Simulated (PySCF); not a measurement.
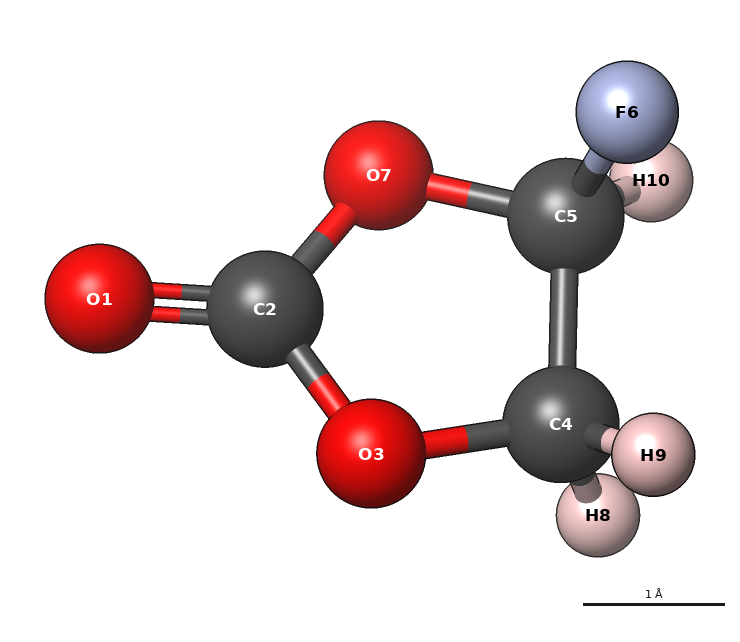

The atoms are numbered. The geometry was computed by an optimisation with PBE0-D3(BJ)/def2-SVP. No frequency run is at hand to confirm it as a minimum.

Give the bond lengths.

| bond | length (Å) | order |
| --- | --- | --- |
| O1–C2 | 1.181 | double |
| C2–O3 | 1.345 | single |
| C2–O7 | 1.366 | single |
| O3–C4 | 1.411 | single |
| C4–C5 | 1.523 | single |
| C4–H8 | 1.101 | single |
| C4–H9 | 1.098 | single |
| C5–F6 | 1.357 | single |
| C5–O7 | 1.386 | single |
| C5–H10 | 1.099 | single |

Timing: the PBE0-D3(BJ)/def2-SVP geometry optimisation behind this (10 atoms in its input) took 88 s of wall time on one thread (processor not recorded).
